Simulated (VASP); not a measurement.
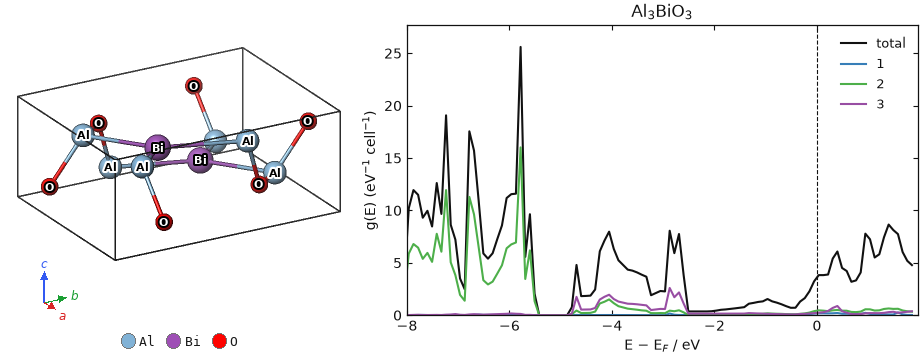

Density of states, beside the structure. Energies are counted from the Fermi level. The partial curves are projected inside the PAW spheres; the rest of the total lies in parts that aren't drawn and between the spheres.

The material is Al3BiO3, space group P6_3/m, 14 atoms in the cell; a = 9.910 Å, c = 3.071 Å (hexagonal axes).

Method: PBE, VASP PAW PBE potentials, release 64 (Al, Bi_d, O), no spin polarisation, no spin-orbit coupling, 4×4×10 k mesh in the self-consistent step, 520 eV cutoff, Gaussian smearing of 0.1 eV (VASP 6.6.1).

Question: The numbered curves are projections. Which is which? The candidates: Bi p, Bi s, O p.

Answer: 1 is Bi s; 2 is O p; 3 is Bi p.

Question: What is the density of states at the Fermi level?

Answer: It is a metal. The density of states is about 3.5 per eV and cell at the Fermi level (mean within 0.1 eV) and changes fast nearby: within 0.3 eV it runs from 1.4 to 5.3 per eV and cell.

The density of states was taken on a 6×6×15 mesh with the tetrahedron method. Spin-orbit coupling is left out, which matters for Bi. The cell was built by a generator and needn't be a form met in nature.

Time and hardware: the VASP run behind this (14 atoms in its input) needed 2.6 min (wall time) on 8 MPI ranks of Intel Xeon 6975P-C (Granite Rapids). Launch command: `mpirun -np 8 vasp_std > vasp.out`. The host was shared with other jobs, which can slow a run.
